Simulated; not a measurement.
**RbLi (SMILES [Li][Rb]): HSE06/STO-3G**

What is the energy change on altering one bond length of RbLi at HSE06/STO-3G? 

The calculation is run with an electronic-structure code.

### Step 1. The molecule

RbLi has 2 atoms, charge 0, and is taken as a singlet. SMILES: `[Li][Rb]`. Geometry: relaxed at PBE0-D4/def2-TZVP.

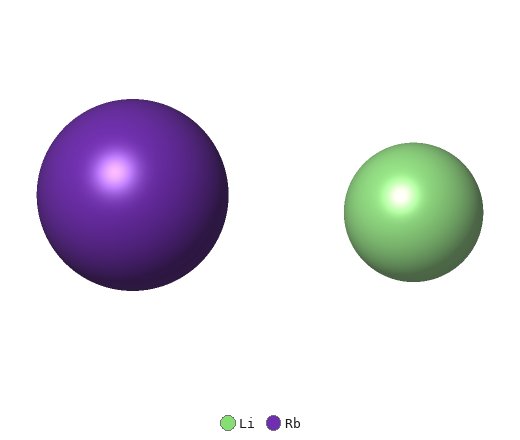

The structure, seen from a chosen angle (lithium green, rubidium purple).

### Step 2. A single-point energy at HSE06/STO-3G

Contents of molecule.yaml:

```yaml
crystal:
  periodic: [false, false, false]
  atoms:
    - symbol: Li
      position_ang: [-0.000000, 0.000000, -0.201360]
    - symbol: Rb
      position_ang: [0.000000, -0.000000, 3.351730]
basis:
  gaussian:
    orbitals: STO-3G
hamiltonian:
  xc: {name: HSE06}
accuracy: high
```

On the command line:

```sh
$ dft run molecule.yaml --threads 1 --pin off --max-ram 3480MiB --events-out events.jsonl --progress --plain --runs-dir runs
```

The program printed:

```text
Warning: RAYON_NUM_THREADS=1 ignored (pool sized by the plan → 1); use --threads N
Functional definition: HSE06
  name "HSE06"
  parameter a = 0.25
  parameter omega = 0.11/bohr
  exchange = pbe_x - a*pbe_x_sr(omega) + a*exact_x_sr(omega)
  correlation = pbe_c
367 factors; integrals over basis functions are off by at most 4.5e-9 eV
64 factors; integrals over basis functions are off by at most 1.3e-9 eV
mean field evaluation 1: about -79354.2324 eV, gradient 8.9e0 eV
mean field evaluation 2: about -79353.4710 eV, gradient 1.2e1 eV
mean field evaluation 4: about -79355.0122 eV, gradient 8.8e-1 eV
mean field evaluation 8: about -79355.0508 eV, gradient 3.8e-2 eV
mean field evaluation 16: about -79355.0509 eV, gradient 8.0e-8 eV
mean field -79355.05085258 eV, -2916.2443300468 hartree, gradient 7.0e-8 eV, S^2 0.000000; 0 other end points of the search recorded, 0 dependent functions left out
reference -79355.05085504 eV, -2916.2443301374 hartree; 20, 20 occupied and 7, 7 virtual orbitals, 367 factors
Total energy: -79355.05085504 eV, -2916.2443301374 hartree
```

It took 3.3 s on 1 thread of Arm Neoverse V1, shared host; peak memory 0.12 GiB.

### Step 3. The distorted shape at the same level

Contents of molecule.yaml:

```yaml
crystal:
  periodic: [false, false, false]
  atoms:
    - symbol: Li
      position_ang: [-0.000000, 0.000000, -1.089670]
    - symbol: Rb
      position_ang: [0.000000, -0.000000, 3.351730]
basis:
  gaussian: {orbitals: STO-3G}
hamiltonian: {xc: hse06}
accuracy: high
```

On the command line:

```sh
$ dft run molecule.yaml --threads 1 --pin off --max-ram 3480MiB --events-out events.jsonl --progress --plain --runs-dir runs
```

The program printed:

```text
Warning: RAYON_NUM_THREADS=1 ignored (pool sized by the plan → 1); use --threads N
[... 6 set-up lines as earlier in the session ...]
358 factors; integrals over basis functions are off by at most 4.5e-9 eV
68 factors; integrals over basis functions are off by at most 8.6e-10 eV
mean field evaluation 1: about -79353.3663 eV, gradient 8.8e0 eV
mean field evaluation 2: about -79346.8569 eV, gradient 2.2e1 eV
mean field evaluation 4: about -79354.2313 eV, gradient 6.6e-1 eV
mean field evaluation 8: about -79354.2577 eV, gradient 2.9e-1 eV
mean field evaluation 16: about -79354.2594 eV, gradient 3.6e-6 eV
mean field -79354.25939752 eV, -2916.2152446098 hartree, gradient 7.7e-9 eV, S^2 0.000000; 0 other end points of the search recorded, 0 dependent functions left out
reference -79354.25940011 eV, -2916.2152447051 hartree; 20, 20 occupied and 7, 7 virtual orbitals, 358 factors
Total energy: -79354.25940011 eV, -2916.2152447051 hartree
```

It took 3.3 s on 1 thread of Arm Neoverse V1, shared host; peak memory 0.12 GiB.

### Step 4. Results

At HSE06/STO-3G:

| quantity | value |
| --- | --- |
| first shape: total energy | -2916.24433 Eh |
| distorted shape: total energy | -2916.21524 Eh |
| energy change with the Li1–Rb2 bond stretched from 3.553 to 4.441 Å | 0.791 eV |

With the Li1–Rb2 bond stretched from 3.553 to 4.441 Å the energy rises by 0.79 eV (76.4 kJ/mol). The first shape isn't relaxed at this level, so the change isn't measured from a minimum. The minimal basis adds a large error of its own. Relativity is left out (first shape) although the molecule holds a heavy atom. Relativity is left out (distorted shape) although the molecule holds a heavy atom.
